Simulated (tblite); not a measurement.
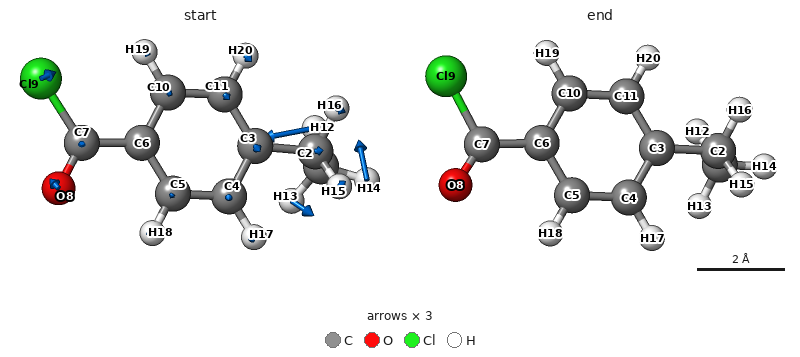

The structure of C₉H₉ClO before (left) and after (right) a relaxation, at one scale. The blue arrows give the displacements, magnified 3 times.

A ball-and-stick model, seen at a tilt.

Method: tblite 0.8.0, GFN2-xTB geometry optimisation, gas phase. 

Question: Summarise the run.

Answer: An H atom moves most after the best rigid fit: 0.42 Å. By element the largest moves are H 0.42 Å, Cl 0.16 Å, O 0.12 Å, C 0.08 Å. Some distances before and after: C–O 1.258 → 1.190 Å, C–H 1.134 → 1.092 Å, C–C 1.473 → 1.499 Å, C–H 1.106 → 1.080 Å. Among the angles between lasting bonds that change: C–C–O 121.1° → 127.3°, C–C–Cl 120.5° → 114.4°, C–C–C 116.4° → 120.6°. Over 63 geometry steps the energy falls by 39.8 kJ/mol.

The GFN2-xTB geometry optimisation behind this (20 atoms in its input) took 0.61 s of wall time on one thread of Arm Neoverse V1, with a peak memory of 0.18 GiB. The host was shared, so the time is rough.
